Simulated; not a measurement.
# H-capped CdS nanowire along [112] (24 atoms): cost and accuracy of settings, part 2 of 2

One fixed geometry of H-capped CdS nanowire along [112] (24 atoms) is solved on a ladder of settings. A setting counts as converged where the r.m.s. difference of forces stays under 1 % of the r.m.s. force.

Kohn-Sham DFT, PBE, PAW (set soft_2), plane waves.

The cell: 4 Cd, 6 S and 14 H. Caps of real hydrogen don't mimic the fractional bonds of a polar compound.

So far. Step 4 (Functional r2SCAN (500 eV)): Forces differ from the reference by 83 meV/Å r.m.s., 9.9 % of their size. It took 39 s and 16 cycles; the reference's time can't be set against it, since the two runs asked for unlike analyses. Step 5 (Dispersion D4): Forces differ from the reference by 31 meV/Å r.m.s., 3.8 % of their size.

### Step 6. Cutoff 200 eV

The basis is cut, and this run measures the price in accuracy. It goes from 420 to 200 eV.

This step: Kohn-Sham DFT, PBE, PAW (set soft_2), plane waves.

input.yaml reads:

```yaml
crystal:
  lattice:
    - [16.89004, 0.0, 0.0]
    - [0.0, 17.23878, 0.0]
    - [0.0, 0.0, 7.12557]
  atoms:
    [... the 24 atom lines of step 2 ...]
kpoints:
  mp_grid: { grid: [1, 1, 2] }
hamiltonian:
  xc: pbe
scf:
  occupations: { method: fermi_dirac, width: 0.025 }
output:
  forces: true
  populations: true
  dos:
    method: { smearing: { sigma: 0.1 } }
    de: 0.1
    projected:
      site_lists:
        Cd: [Cd]
        H: [H]
        S: [S]
        wire: [0, 1, 2, 3, 4, 5, 6, 7, 8, 9]
        hydrogen: [10, 11, 12, 13, 14, 15, 16, 17, 18, 19, 20, 21, 22, 23]
  eigenvalues: true
basis:
  ecutwfc: "200 eV"
```

On the command line:

```bash
$ dft run input.yaml --threads 4 --pin off --max-ram 8192MiB --backend cpu --events-out ev --progress --plain --runs-dir out
```

Numbers of over 12 decimals in the logs are rounded to 6 here.

Output:

```text
Warning: basis.ecutwfc = 200 eV is below the records' recommended 420 eV, and the density's cutoff is lower with it unless basis.ecutrho_ratio is high enough to keep the records' density cutoff: compare with a run at a higher cutoff
[...]
Crystal: 24 atoms, lattice volume = 2074.707 Å³
Basis set: ecut = 200 eV, 13321 PW (Γ), exchange–correlation on 160×160×72 points (8 copies of the dense FFT grid, shifted against one another)
Bands: 89, of which v1, the nominal top of the filled ones, is band 65 counted from 1 (64 counted from 0)
Symmetry: 1 space group operations
[...]
k-points: 2
[...]
SCF iter   1: F=—  HF=-38593.034322 eV  |F-HF|=—  |Δ(HF+E_count)|=         —  Δρ=3.45e-2  dr2=1.33e1  ethr=1.77e-3  ⟨swp⟩=9.0  Hψ=861  notcnv=0  defer=23
[...]
SCF iter  16: F=-38586.924035 eV  HF=-38586.924035 eV  |F-HF|=2.10e-8  |Δ(HF+E_count)|=   6.42e-9  Δρ=9.89e-7  dr2=6.27e-8  ethr=7.69e-11  ⟨swp⟩=21.5  Hψ=979  notcnv=0
SCF 1 converged in 16 iterations: F = -38586.924035 eV  dr2 = 6.27e-8
[...]
SCF converged after 16 iterations
Free energy (F): -38586.924035 eV
[...]
Internal energy: -38586.889862 eV  (E = F + TS)
E sigma→0 (E₀):  -38586.906948 eV
Entropy (-TS):   -0.034173 eV (-1.424 meV/atom)
Fermi energy:    -1.148026 eV
[...]
--- Forces (eV/Å), atoms counted from 1 ---
  atom   1  Cd     0.06372631     0.06993621     0.22504321
  atom   2  S      0.03389875     1.16004502    -2.16128175
  atom   3  S      1.35676431     0.95891184     0.62054025
  atom   4  Cd    -0.32850108     0.29741028    -0.36979532
  atom   5  S      0.70222621    -0.66727726    -0.09614532
  atom   6  Cd     0.07482626     0.25523252    -0.11531386
  atom   7  S      0.09365085    -0.44158105     0.17515926
  atom   8  S     -0.76417614     1.19743442     1.90246342
  atom   9  Cd     0.04016942     0.01493055    -0.49323656
  atom  10  S     -0.80402844    -0.55657814     0.17035884
  atom  11  H      0.01876230    -1.38491422    -0.05925850
  atom  12  H      1.37339981    -1.14315643     1.52924267
  atom  13  H     -1.42691812    -1.15366328     1.61234999
  atom  14  H     -1.62017225    -0.76904680     0.60277672
[...]
atom  23  H      1.21083509     0.06288793     0.58557650
  atom  24  H      0.47451258     1.41209501     0.18134366
  max |Σ_I F_I| component: 1.58e-3 eV/Å
--- Band table (eV) ---
[...]
--- Löwdin populations: 24 sites ---
  site symbol       q [e]
     0     Cd     18.8428
     1      S      6.2941
     2      S      6.2461
[...]
23      H      0.9064
  spilling = 0.015790 (of n_electrons = 130.000000)
```

The job ended after 3 s (4 threads of Intel Xeon Platinum 8488C (Sapphire Rapids), shared host; peak memory 1 GiB).

The program notes that the cutoff lies under the one recommended for these potentials.

Forces differ from the reference by 138 meV/Å r.m.s., 17 % of their size, far over a tolerance of 1 %; the energy by +2330 meV/atom. The setting is coarser than the default on purpose.

### Step 7. Other settings

Changed here: hamiltonian.pseudopotentials.kind = "paw" and hamiltonian.pseudopotentials.source = "jth".

This step: Kohn-Sham DFT, PBE, PAW (jth set), plane waves.

input.yaml, as its differences from that of step 6:

```diff
@@ -11,2 +11,3 @@
   xc: pbe
+  pseudopotentials: { kind: paw, source: jth }
 scf:
@@ -27,3 +28 @@
   eigenvalues: true
-basis:
-  ecutwfc: "200 eV"
```

Output:

```text
Error: no pseudopotential record for Cd at <dir> Nothing was run.
  By this build's list the table `kind: paw`, `source: jth` of `hamiltonian.pseudopotentials` has no Cd in this build's library.
Fix: take Cd from another table that serves this run, or name a record of your own for Cd alone.
  `kind`, and `accuracy` or `source` (`level` with this project's own files alone, `core` of norm-conserving files with no table named), under `hamiltonian.pseudopotentials` apply to every element of the deck. For PBE this build's library has files of Cd, which may not all serve this run, under
    kind: paw      source: dft, or accuracy: standard or stringent (the limits of `source: dft`: that key's Limitations)
    kind: nc       source: dft or spms, or accuracy: standard or stringent
  To change Cd alone, name a record of the deck's `kind` under `hamiltonian.pseudopotentials.paw`, as `Cd: <path>` (`python -m dft.pseudopotential add <file.upf> <file.paw>` makes one from a UPF file).
  `python` is the interpreter of the environment that holds the engine's wheel, or a checkout's `.venv/bin/python`.
```

The job ended after 0.03 s (4 threads; peak memory 0.092 GiB).

The run ended with an error.

The program's message: “Error: no pseudopotential record for Cd at <dir> Nothing was run.”

Runs without a result: hamiltonian.pseudopotentials.kind = "paw" and hamiltonian.pseudopotentials.source = "jth" (refused).

### Step 8. Cost against change

Each row is set against the plane-wave reference (Kohn-Sham DFT, PBE, PAW (set soft_2), plane waves; r.m.s. force component 0.835 eV/Å). Energies are set beside the reference only for runs with its functional, potentials and electron count. Times are for 4 threads of Intel Xeon Platinum 8488C (Sapphire Rapids), shared host. The reference's time includes grids, which some other runs skip.

```csv
run,"Δ force, r.m.s. (meV/Å)",share of r.m.s. force (%),Δ energy (meV/atom),cycles,time,host memory (GiB)
reference,-,-,-,15,9.9 s,2.4
functional revPBE,42.0,5.03,-,15,8.5 s,2.4
functional r2SCAN (500 eV),82.7,9.91,-,16,39 s,5.4
dispersion D4,31.3,3.75,-,15,8.4 s,2.4
cutoff 200 eV,138,16.6,2330,16,3 s,1.0
```

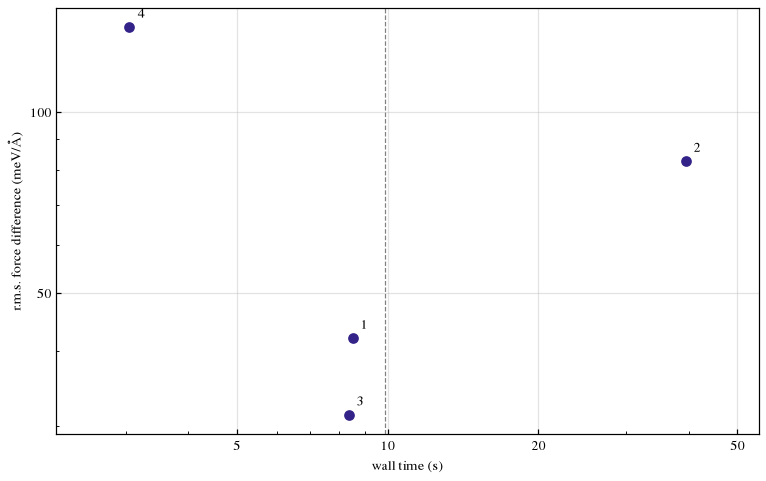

Force difference from the reference against wall time; the dashed line marks the reference's time. Points: 1 functional revPBE; 2 functional r2SCAN (500 eV); 3 dispersion D4; 4 cutoff 200 eV.

### Step 9. What the reference run shows

With the settings judged, the reference run is read for its physics.

Length of the force by element:

```csv
element,coordination,atoms,mean length of the force (eV/Å),spread,least,most
Cd,all,4,0.589,0.271,0.298,0.941
H,all,14,1.43,0.584,0.545,2.63
S,all,6,1.40,0.744,0.351,2.33
```

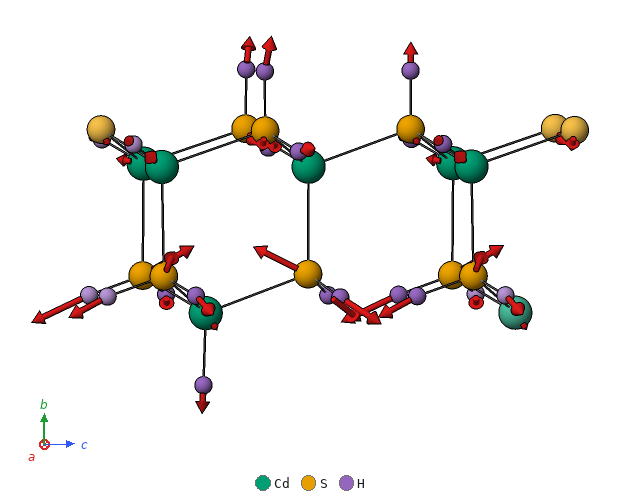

Forces as arrows; the longest in the cell is 2.63 eV/Å. Some periodic images of atoms are drawn too.

Intrinsic-atomic-orbital charges by element:

```csv
element,coordination,atoms,mean charge (e),spread,least,most
Cd,all,4,1.06,0.0669,0.946,1.12
H,all,14,-0.0993,0.254,-0.594,0.0938
S,all,6,-0.474,0.165,-0.838,-0.382
```

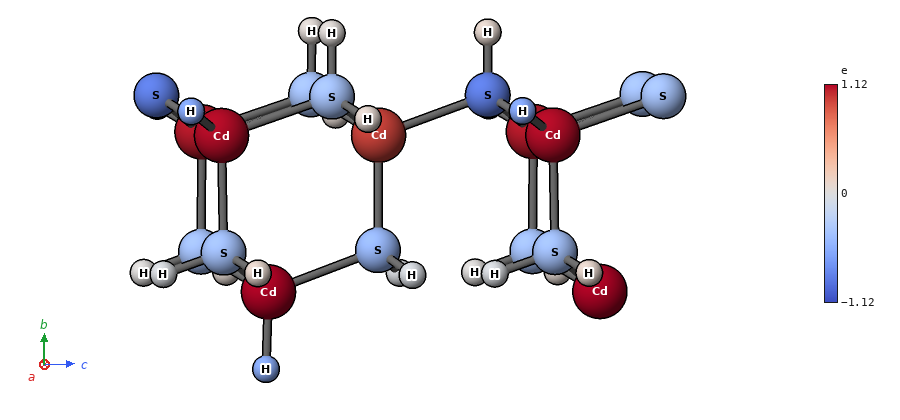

Atoms coloured by intrinsic-atomic-orbital charge. Some periodic images of atoms are drawn too.

By region:

```csv
region,atoms,mean length of the force (eV/Å),net charge (e)
wire,10,1.08,1.39
hydrogen,14,1.43,-1.39
```

Density of states as counts of states in windows of 1 eV (from the Fermi level), total and the larger projections:

```csv
from (eV),to (eV),total,wire,S p,H s,hydrogen,Cd d,Cd s
-14,-11,0.0,0.0,0.0,0.0,0.0,0.0,0.0
-11,-10,36.4,33.8,4.7,2.4,2.4,29.0,0.0
-10,-9,13.6,11.1,2.9,2.3,2.3,8.2,0.0
-9,-8,3.8,3.2,2.3,0.5,0.5,0.2,0.7
-8,-7,5.5,4.9,3.2,0.5,0.5,0.4,1.0
-7,-6,8.7,7.6,5.7,0.8,0.8,0.9,0.4
-6,-5,6.0,5.8,5.2,0.1,0.1,0.4,0.1
-5,-4,2.0,1.9,1.7,0.1,0.1,0.1,0.0
-4,-3,2.9,1.1,0.6,1.7,1.7,0.2,0.3
-3,-2,3.1,1.1,0.7,1.8,1.8,0.2,0.2
-2,-1,0.0,0.0,0.0,0.0,0.0,0.0,0.0
-1,0,3.4,1.5,0.4,1.4,1.4,0.0,0.5
0,1,9.1,3.4,1.9,3.2,3.2,0.0,0.8
1,2,15.7,5.1,2.9,3.9,3.9,0.0,1.8
```

The curve was stored every 0.10 eV, coarse against its broadening of 0.08 eV, so these counts are rough.

Between -26 and -14 eV lie 12 more states.

The stored curve holds about 97 of the 130 electrons; the rest, give or take the few that broadening carries across the Fermi level, lie in deeper levels below its range.

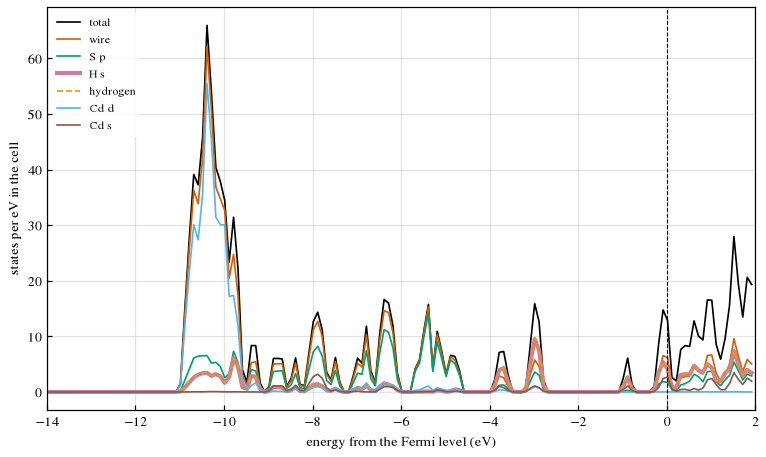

Total and projected density of states, with the broadening of the input.

The levels nearest the highest filled one (over half full), pooled over k-points and spins:

```csv
level less the highest filled one (eV),occupation
-2.91,2
-2.87,2
-0.876,2
-0.140,2.00
-0.0778,1.96
0,1.39
0.0386,0.654
0.335,0
0.447,0
0.586,0
0.655,0
0.730,0
```

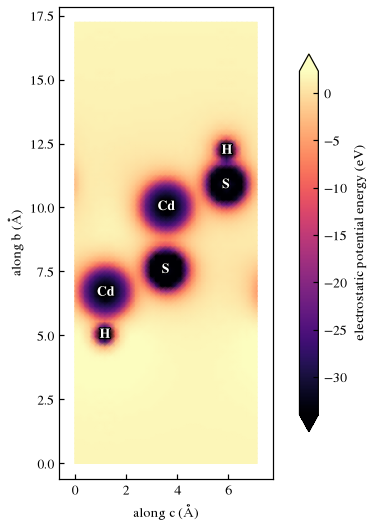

Electrostatic potential energy in the cb plane at fractional x = 0.499, with atoms of Cd and S and H within 0.2 Å of it. With pseudopotentials it is smooth inside the atoms' cores, unlike the true potential.

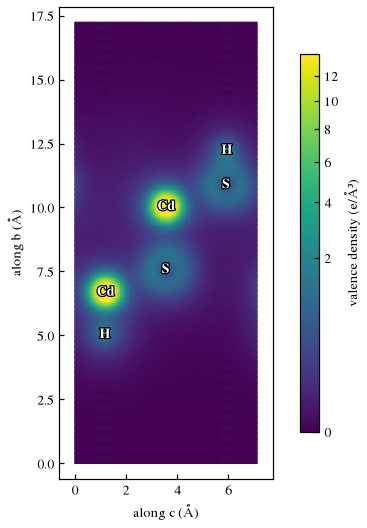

Valence density in the cb plane at fractional x = 0.499, with atoms of Cd and S and H within 0.2 Å of it. It is the smooth field of the valence electrons, not physical close to the nuclei. The colour scale is stretched toward low values.

Mean intrinsic-atomic-orbital charges: Cd +1.06, H -0.10, S -0.47 e. By these charges the region 'wire' has given 1.4 e to 'hydrogen'; where the regions aren't neutral units, this includes their ionic charge. Within 0.4 eV of the Fermi level the largest share is H s (46 % of the projected weight).

### Step 10. Local order

Bonds and neighbours are counted at the geometry of the runs.

Normalised to the volume that the atoms fill. Pair distribution functions g(r), in bins of 0.2 Å:

```csv
r (Å),total,H-H,H-S,H-Cd,S-S,S-Cd,Cd-Cd
1.30,4.78,0.00,16.40,0.00,0.00,0.00,0.00
1.50,0.00,0.00,0.00,0.00,0.00,0.00,0.00
1.70,0.86,0.00,0.00,4.42,0.00,0.00,0.00
1.90,0.43,1.27,0.00,0.00,0.00,0.00,0.00
2.10,0.00,0.00,0.00,0.00,0.00,0.00,0.00
2.30,0.81,2.39,0.00,0.00,0.00,0.00,0.00
2.50,1.64,0.00,0.00,0.00,0.00,19.73,0.00
2.70,0.00,0.00,0.00,0.00,0.00,0.00,0.00
2.90,0.00,0.00,0.00,0.00,0.00,0.00,0.00
3.10,0.65,0.00,1.12,1.65,0.00,0.00,0.00
3.30,1.61,0.43,0.00,7.50,0.00,0.00,0.00
3.50,0.67,0.19,2.07,0.00,0.00,0.00,0.00
3.70,0.34,1.01,0.00,0.00,0.00,0.00,0.00
3.90,0.60,1.77,0.00,0.00,0.00,0.00,0.00
4.10,1.94,1.97,0.32,0.00,12.91,0.00,13.69
4.30,1.68,0.00,4.56,1.81,0.00,0.00,0.00
4.50,0.28,0.46,0.14,0.42,0.00,0.00,0.00
4.70,0.25,0.64,0.00,0.00,0.00,0.42,0.00
4.90,0.62,0.00,0.00,0.00,0.00,7.45,0.00
5.10,0.24,0.00,0.41,0.63,0.00,0.00,0.00
5.30,1.25,0.17,2.77,1.96,0.00,0.00,0.00
5.50,0.86,2.00,0.00,0.94,0.00,0.00,0.00
5.70,0.08,0.07,0.00,0.26,0.00,0.00,0.00
5.90,0.23,0.07,0.16,0.12,1.90,0.00,0.85
6.10,0.31,0.12,0.00,1.36,0.00,0.00,0.00
6.30,0.58,0.72,0.55,0.00,0.00,2.17,0.00
6.50,0.30,0.44,0.26,0.39,0.00,0.00,0.00
6.70,0.61,0.11,1.49,0.75,0.00,0.00,0.00
```

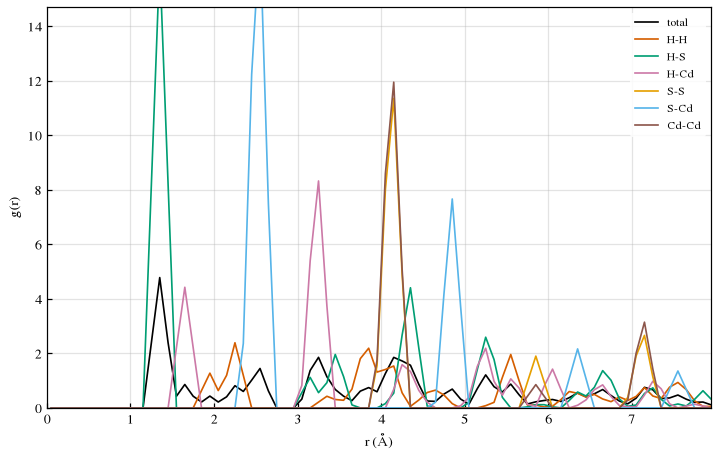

Pair distribution functions, lightly smoothed, with peaks cut at 14.

Bonds by pair of elements; cutoffs follow the first minimum of g(r), held within bounds set by covalent radii, and pairs that aren't listed don't count as bonded:

```csv
pair A-B,cutoff (Å),bonds,mean length (Å),spread (Å),shortest (Å),B about A,A about B
H-S,1.7,11,1.35,0.017,1.32,0.786,1.83
H-Cd,2.1,3,1.68,0.02,1.65,0.214,0.75
S-Cd,2.98,13,2.52,0.032,2.46,2.17,3.25
```

How many atoms have how many bonded neighbours:

```csv
element,mean,1,4
Cd,4,0,4
H,1,14,0
S,4,0,6
```

Counting bonds as in the table, all Cd atoms have 4, all H atoms have 1 and all S atoms have 4 bonded neighbours.

A closer look about H20, which bears the longest force: 10 atoms, nearest first, numbered in the order of the input, with positions taken from that point.

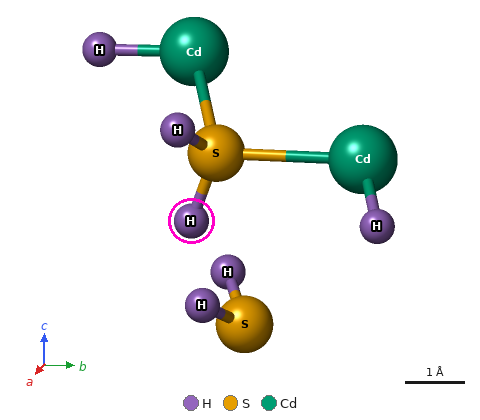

The atoms of the table, within 3.8 Å (arrows a, b, c point along x, y, z); some may hide others; the central atom is ringed.

```csv
atom,x,y,z,distance (Å),bonds,intrinsic-atomic-orbital charge (e),Fx,Fy,Fz (eV/Å)
H20,0.00,0.00,0.00,0.00,1,0.01,0.32,-1.13,-2.35
S8,0.05,0.45,1.24,1.32,4,-0.39,-0.71,1.13,1.88
H12,-0.90,0.00,-1.72,1.94,1,-0.03,1.18,-1.05,1.46
H21,1.15,0.00,1.90,2.22,1,0.07,0.90,-0.56,0.13
S2,-2.01,0.50,-2.31,3.10,4,-0.46,0.03,1.04,-2.08
Cd1,-2.05,-0.39,2.46,3.22,4,1.12,0.08,-0.28,0.20
Cd9,0.03,3.01,1.26,3.26,4,1.07,0.36,0.13,-0.66
H13,-3.10,-0.02,-1.69,3.53,1,-0.04,-1.24,-1.06,1.53
H11,-2.04,-2.04,2.41,3.76,1,-0.55,0.02,-1.00,-0.05
H22,1.40,3.55,0.45,3.84,1,-0.59,0.60,0.20,-0.36
```

The column of bonds counts only the pairs H-S within 1.70 Å, H-Cd within 2.10 Å, S-Cd within 2.98 Å; other neighbours, such as metal atoms beside each other in a compound, aren't counted, and periodic images can show an atom twice.

### Step 11. Summary of results

```json
{
  "free energy per atom": "-1610.1187 eV/atom",
  "r.m.s. force component": "0.8352 eV/Å",
  "wall time of the 5 DFT runs": "69 s"
}
```

What this shows: No finished run tests a higher cutoff or a denser k-mesh on its own, so convergence there is open, and in a cell without a clear gap sampling can be the largest error. Of the numerical variants, cutoff 200 eV (17 %) lies over 1 %. Among the changes of functional, dispersion, potentials or spin set against this reference, functional r2SCAN (500 eV) moves the forces most, by 83 meV/Å r.m.s. (9.9 %).

2 levels are partly filled by over 2 % (on the run's k-points), and the list of levels jumps by 2.0 eV between -2.87 and -0.88 eV: the Fermi level sits among few, sparse states, as at a band edge, among defect levels or in a metal whose levels bunch into shells on a coarse mesh. Counting bonds as in the table, all Cd atoms have 4, all H atoms have 1 and all S atoms have 4 bonded neighbours.

What to keep in mind: The geometry was built by rule and isn't relaxed at this level: its force components are 0.84 eV/Å r.m.s.

[Logs are printed without paths, hosts, clocks, repeated set-up lines and the standing remarks that a program may print on its own settings, such as how far it seeks lower states.]

[Hosts, paths, dates, database ids (printed as entryN), source tags and the programs' standing remarks are cut or masked in the printed files.]
